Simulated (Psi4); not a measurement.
C$_{2}$H$_{5}$O (charge −1): single-point calculation

- system: C$_{2}$H$_{5}$O, charge −1, SMILES CC[O-]
- method: CCSD/6-31G*, RHF (Psi4 1.11)

The geometry comes from this level: GFN2-xTB.

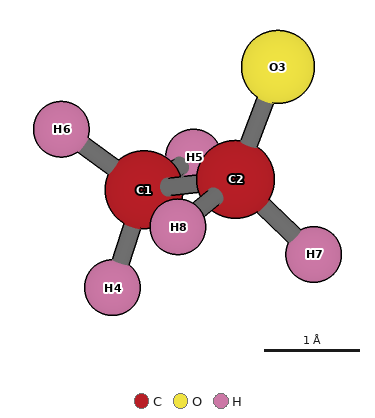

Fig. 1: The structure as given in the input (ball-and-stick view, seen at a tilt; atoms are numbered from 1 in the order of the input). Bond lengths as drawn: C–C 1.58 Å, C–H 1.09 to 1.16 Å and C–O 1.30 Å.

### Results in brief

- outcome: converged
- total energy: −153.901360 hartree
- SCF energy: −153.426697 hartree
- MP2 energy: −153.872010 hartree
- CCSD energy: −153.901360 hartree
- correlation energy: −0.474663 hartree
- basis functions: 52
- T1 diagnostic: 0.013
- HOMO of the SCF reference: −2.17 eV
- LUMO of the SCF reference: 11.89 eV
- hardware: 1 thread of AMD EPYC (Zen 3), 64 GiB of memory available, shared host
- wall time: 8.1 s
- peak memory: 0.22 GiB

### Input file (run.py)
```python
import psi4

psi4.set_memory(1600000000)
psi4.set_num_threads(1)
psi4.set_output_file('c2h5o.out', False)

geom = psi4.geometry("""
-1 1
C     -0.446280     0.594230    -0.263520
C      0.477670    -0.570660     0.267650
O      1.695330    -0.242880     0.563060
H     -1.454700     0.230950    -0.482150
H     -0.015560     1.016440    -1.170930
H     -0.506470     1.382800     0.486080
H      0.380600    -1.390740    -0.549500
H     -0.130580    -1.020160     1.149300
symmetry c1
""")

psi4.set_options({
    'puream': True,
    'scf_type': 'pk',
    'num_frozen_docc': 3,
    'd_convergence': 1e-06,
    'e_convergence': 1e-06,
})

E, wfn = psi4.energy("ccsd/6-31G*", return_wfn=True)
print(f'total energy {E:.8f} hartree = {E * 27.211386:.5f} eV')
```

Run as:
```bash
python run.py
```

### Output
```
Psi4 1.11 release

   => Loading Basis Set <=

    Name: 6-31G*
    Role: ORBITAL
    Keyword: BASIS

         ---------------------------------------------------------
                                   SCF
                              RHF Reference
                        1 Threads,   1525 MiB Core
         ---------------------------------------------------------

  ==> Geometry <==

    Molecular point group: c1
    Full point group: C1

    Geometry (in Angstrom), charge = -1, multiplicity = 1:

       Center              X                  Y                   Z               Mass
    ------------   -----------------  -----------------  -----------------  -----------------
         C           -1.018138913080     0.669306518295    -0.451911232693    12.000000000000
         C           -0.094188913080    -0.495583481705     0.079258767307    12.000000000000
         O            1.123471086920    -0.167803481705     0.374668767307    15.994914619570
         H           -2.026558913080     0.306026518295    -0.670541232693     1.007825032230
         H           -0.587418913080     1.091516518295    -1.359321232693     1.007825032230
         H           -1.078328913080     1.457876518295     0.297688767307     1.007825032230
         H           -0.191258913080    -1.315663481705    -0.737891232693     1.007825032230
         H           -0.702438913080    -0.945083481705     0.960908767307     1.007825032230

  Running in c1 symmetry.

  Rotational constants: A =      1.32165  B =      0.31861  C =      0.28471 [cm^-1]
  Rotational constants: A =  39622.10616  B =   9551.58524  C =   8535.38120 [MHz]
  Nuclear repulsion =   74.340914379972546

  Charge       = -1
  Multiplicity = 1
  Electrons    = 26
  Nalpha       = 13
  Nbeta        = 13

  ==> Algorithm <==

  SCF Algorithm Type is PK.
  DIIS enabled.
  MOM disabled.
  Fractional occupation disabled.
  Guess Type is SAD.
  Energy threshold   = 1.00e-06
  Density threshold  = 1.00e-06
  Integral threshold = 1.00e-12

  ==> Primary Basis <==

  Basis Set: 6-31G*
    Blend: 6-31G*
    Number of shells: 28
    Number of basis functions: 52
    Number of Cartesian functions: 55
    Spherical Harmonics?: true
    Max angular momentum: 2

  ==> Integral Setup <==

  Using in-core PK algorithm.
   Calculation information:
      Number of atoms:                   8
      Number of AO shells:              28
      Number of primitives:             65
      Number of atomic orbitals:        55
      Number of basis functions:        52

      Integral cutoff                 1.00e-12
      Number of threads:                 1

  Performing in-core PK
  Using 1900262 doubles for integral storage.
  We computed 81867 shell quartets total.
  Whereas there are 82621 unique shell quartets.

  ==> DiskJK: Disk-Based J/K Matrices <==

    J tasked:                  Yes
    K tasked:                  Yes
    wK tasked:                  No
    Memory [MiB]:             1144
    Schwarz Cutoff:          1E-12

  Minimum eigenvalue in the overlap matrix is 7.9267191912E-03.
  Reciprocal condition number of the overlap matrix is 1.6420681296E-03.
    Using symmetric orthogonalization.

  ==> Pre-Iterations <==

  SCF Guess: Superposition of Atomic Densities via on-the-fly atomic UHF (no occupation information).

   -------------------------
    Irrep   Nso     Nmo
   -------------------------
     A         52      52
   -------------------------
    Total      52      52
   -------------------------

  ==> Iterations <==

                        Total Energy        Delta E     RMS |[F,P]|

   @RHF iter SAD:  -152.52418188500039   -1.52524e+02   0.00000e+00
   @RHF iter   1:  -153.24115268486165   -7.16971e-01   1.16023e-02 ADIIS/DIIS
   @RHF iter   2:  -153.36700337982634   -1.25851e-01   7.49677e-03 ADIIS/DIIS
   @RHF iter   3:  -153.42479659024394   -5.77932e-02   1.04181e-03 ADIIS/DIIS
   @RHF iter   4:  -153.42646721636203   -1.67063e-03   3.27773e-04 ADIIS/DIIS
   @RHF iter   5:  -153.42668714405616   -2.19928e-04   6.26506e-05 DIIS
   @RHF iter   6:  -153.42669652845157   -9.38440e-06   1.31836e-05 DIIS
   @RHF iter   7:  -153.42669705070466   -5.22253e-07   4.21343e-06 DIIS
   @RHF iter   8:  -153.42669709383409   -4.31294e-08   1.29473e-06 DIIS
   @RHF iter   9:  -153.42669709942473   -5.59064e-09   2.36659e-07 DIIS
  Energy and wave function converged.

  ==> Post-Iterations <==

    Orbital Energies [Eh]
    ---------------------

    Doubly Occupied:

       1A    -20.171140     2A    -11.034532     3A    -11.005062
       4A     -1.000835     5A     -0.760164     6A     -0.555065
       7A     -0.389353     8A     -0.369563     9A     -0.301225
      10A     -0.288082    11A     -0.259351    12A     -0.083717
      13A     -0.079632

    Virtual:

      14A      0.437072    15A      0.490348    16A      0.502276
      17A      0.505018    18A      0.561112    19A      0.627313
      20A      0.670964    21A      0.963539    22A      0.969948
      23A      1.019329    24A      1.118865    25A      1.143596
      26A      1.180594    27A      1.316996    28A      1.332849
      29A      1.376932    30A      1.386116    31A      1.417249
      32A      1.476908    33A      1.508802    34A      1.637042
      35A      1.645219    36A      1.862376    37A      1.984496
      38A      2.028497    39A      2.246428    40A      2.299450
      41A      2.388008    42A      2.422916    43A      2.476141
      44A      2.573877    45A      2.756008    46A      2.765353
      47A      2.843966    48A      2.873676    49A      3.054549
      50A      3.175744    51A      3.339055    52A      3.556037

    Final Occupation by Irrep:
              A
    DOCC [    13 ]
    NA   [    13 ]
    NB   [    13 ]

  @RHF Final Energy:  -153.42669709942473

   => Energetics <=

    Nuclear Repulsion Energy =             74.3409143799725456
    One-Electron Energy =                -362.9397802042250305
    Two-Electron Energy =                 135.1721687248277419
    Total Energy =                       -153.4266970994247288

Computation Completed

Properties will be evaluated at   0.000000,   0.000000,   0.000000 [a0]

Properties computed using the SCF density matrix

 Multipole Moments:

 ------------------------------------------------------------------------------------
     Multipole            Electronic (a.u.)      Nuclear  (a.u.)        Total (a.u.)
 ------------------------------------------------------------------------------------

 L = 1.  Multiply by 2.5417464519 to convert [e a0] to [Debye]
 Dipole X            :          3.0491477           -4.2938410           -1.2446934
 Dipole Y            :         -0.1606857            0.5566811            0.3959954
 Dipole Z            :          0.9518855           -1.4129876           -0.4611021
 Magnitude           :                                                    1.3851675

 ------------------------------------------------------------------------------------

	total time  =          1 seconds =       0.02 minutes
 MINTS: Wrapper to libmints.

   Calculation information:
      Number of threads:                 1
      Number of atoms:                   8
      Number of AO shells:              28
      Number of SO shells:              28
      Number of primitives:             65
      Number of atomic orbitals:        55
      Number of basis functions:        52

      Number of irreps:                  1
      Integral cutoff                 1.00e-12
      Number of functions per irrep: [  52 ]

 OEINTS: Overlap, kinetic, potential, dipole, and quadrupole integrals
         stored in file 35.

      Computing two-electron integrals...done
      Computed 932852 non-zero two-electron integrals.
        Stored in file 33.

	Wfn Parameters:
	--------------------
	Wavefunction         = CCSD
	Number of irreps     = 1
	Number of MOs        = 52
	Number of active MOs = 49
	AO-Basis             = NONE
	Semicanonical        = false
	Reference            = RHF
	Print Level          = 1

	IRREP	# MOs	# FZDC	# DOCC	# SOCC	# VIRT	# FZVR
	-----	-----	------	------	------	------	------
	 A	   52	    3	    10	    0	    39	    0
	Transforming integrals...
	IWL integrals will be deleted.
	(OO|OO)...
	Presorting SO-basis two-electron integrals.
	Sorting File: SO Ints (nn|nn) nbuckets = 1
	Constructing frozen core operators
	Starting first half-transformation.
	Sorting half-transformed integrals.
	First half integral transformation complete.
	Starting second half-transformation.
	Two-electron integral transformation complete.
	(OO|OV)...
	Starting second half-transformation.
	Two-electron integral transformation complete.
	(OO|VV)...
	Starting second half-transformation.
	Two-electron integral transformation complete.
	(OV|OO)...
	Starting first half-transformation.
	Sorting half-transformed integrals.
	First half integral transformation complete.
	Starting second half-transformation.
	Two-electron integral transformation complete.
	(OV|OV)...
	Starting second half-transformation.
	Two-electron integral transformation complete.
	(OV|VV)...
	Starting second half-transformation.
	Two-electron integral transformation complete.
	(VV|OO)...
	Starting first half-transformation.
	Sorting half-transformed integrals.
	First half integral transformation complete.
	Starting second half-transformation.
	Two-electron integral transformation complete.
	(VV|OV)...
	Starting second half-transformation.
	Two-electron integral transformation complete.
	(VV|VV)...
	Starting second half-transformation.
	Two-electron integral transformation complete.
	Frozen core energy     =   -154.77908569705204

	Size of irrep 0 of <ab|cd> integrals:      2.313 (MW) /     18.508 (MB)
	Total:                                     2.313 (MW) /     18.508 (MB)

	Size of irrep 0 of <ia|bc> integrals:      0.593 (MW) /      4.746 (MB)
	Total:                                     0.593 (MW) /      4.746 (MB)

	Size of irrep 0 of tijab amplitudes:       0.152 (MW) /      1.217 (MB)
	Total:                                     0.152 (MW) /      1.217 (MB)

	Nuclear Rep. energy          =     74.34091437997255
	SCF energy                   =   -153.42669709942473
	One-electron energy          =   -137.80308177568614
	Two-electron energy          =     64.81455599315589
	Reference energy             =   -153.42669709960973

	total time  =          1 seconds =       0.02 minutes
            **************************
            *                        *
            *        CCENERGY        *
            *                        *
            **************************

    Nuclear Rep. energy (wfn)     =   74.340914379972546
    SCF energy          (wfn)     = -153.426697099424729
    Reference energy    (file100) = -153.426697099609726

    Input parameters:
    -----------------
    Wave function   =     CCSD
    Reference wfn   =     RHF
    Brueckner       =     No
    Memory (Mbytes) =     1600.0
    Maxiter         =     50
    R_Convergence   =     1.0e-07
    E_Convergence   =     1.0e-06
    Restart         =     Yes
    DIIS            =     Yes
    AO Basis        =     NONE
    ABCD            =     NEW
    Cache Level     =     2
    Cache Type      =     LOW
    Print Level     =     1
    Num. of threads =     1
    # Amps to Print =     10
    Print MP2 Amps? =     No
    Analyze T2 Amps =     No
    Print Pair Ener =     No
    Local CC        =     No
    SCS-MP2         =     False
    SCSN-MP2        =     False
    SCS-CCSD        =     False

MP2 correlation energy -0.4453128705717293
                Solving CC Amplitude Equations
                ------------------------------
  Iter             Energy              RMS        T1Diag      D1Diag    New D1Diag    D2Diag
  ----     ---------------------    ---------   ----------  ----------  ----------   --------
     0        -0.445312870571729    0.000e+00    0.000000    0.000000    0.000000    0.123541
     1        -0.459005422067909    6.942e-02    0.010738    0.030195    0.030195    0.130956
     2        -0.471024169830913    2.421e-02    0.010339    0.027772    0.027772    0.136406
     3        -0.474681392551189    1.236e-02    0.012355    0.035189    0.035189    0.138985
     4        -0.474666928496335    3.020e-03    0.012868    0.037122    0.037122    0.139401
     5        -0.474659692818487    1.545e-03    0.013109    0.038281    0.038281    0.139502
     6        -0.474674863583660    6.147e-04    0.013241    0.038891    0.038891    0.139527
     7        -0.474665141487558    2.282e-04    0.013284    0.039109    0.039109    0.139510
     8        -0.474661839297412    8.268e-05    0.013292    0.039165    0.039165    0.139505
     9        -0.474664070550099    3.282e-05    0.013294    0.039183    0.039183    0.139505
    10        -0.474662991262251    1.497e-05    0.013294    0.039188    0.039188    0.139505
    11        -0.474662979244589    5.080e-06    0.013293    0.039187    0.039187    0.139505
    12        -0.474662880014480    2.027e-06    0.013293    0.039188    0.039188    0.139506
    13        -0.474662876592301    8.231e-07    0.013293    0.039188    0.039188    0.139506
    14        -0.474662884092572    2.636e-07    0.013293    0.039188    0.039188    0.139506
    15        -0.474662888230681    1.261e-07    0.013293    0.039188    0.039188    0.139506
    16        -0.474662889058148    4.957e-08    0.013293    0.039188    0.039188    0.139506

    Iterations converged.

    Largest TIA Amplitudes:
              9   4        -0.0251318114
              8   0         0.0241480274
              8   5         0.0213923538
              6   4         0.0176387591
              5   5        -0.0116440146
              5   0        -0.0107030846
              3  13         0.0097125293
              3   4        -0.0092050927
              3   2        -0.0080692055
              4  14        -0.0079537237

    Largest TIjAb Amplitudes:
      7   7  12  12        -0.0328033266
      9   9   4   4        -0.0325869714
      9   9  20  20        -0.0313188484
      8   8  21  21        -0.0310962515
      4   4   3   3        -0.0297873223
      5   5   5   5        -0.0295050863
      3   3   2   2        -0.0259010609
      7   7  19  19        -0.0246924051
      8   9  21  20        -0.0217529513
      9   8  20  21        -0.0217529513

    SCF energy       (wfn)                    = -153.426697099424729
    Reference energy (file100)                = -153.426697099609726

    Opposite-spin MP2 correlation energy      =   -0.333503337733725
    Same-spin MP2 correlation energy          =   -0.111809532838004
    Singles MP2 correlation energy            =   -0.000000000000000
    MP2 correlation energy                    =   -0.445312870571729
      * MP2 total energy                      = -153.872009970181466

    Opposite-spin CCSD correlation energy     =   -0.373592529758765
    Same-spin CCSD correlation energy         =   -0.101070359299383
    Singles CCSD correlation energy           =    0.000000000000000
    CCSD correlation energy                   =   -0.474662889058148
      * CCSD total energy                     = -153.901359988667878
```

### Standard output
```
total energy -153.90135999 hartree = -4187.86931 eV
```

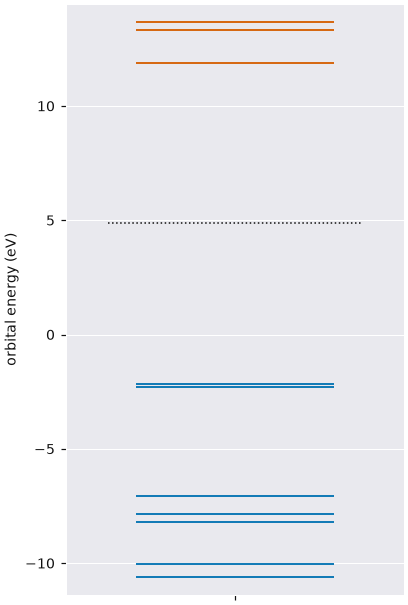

Fig. 2: Orbital energies near the frontier (SCF reference); the dotted line parts filled from empty levels, and levels within 0.02 eV of each other stand side by side. Highest filled −2.17 eV, lowest empty 11.89 eV, 14.06 eV apart.
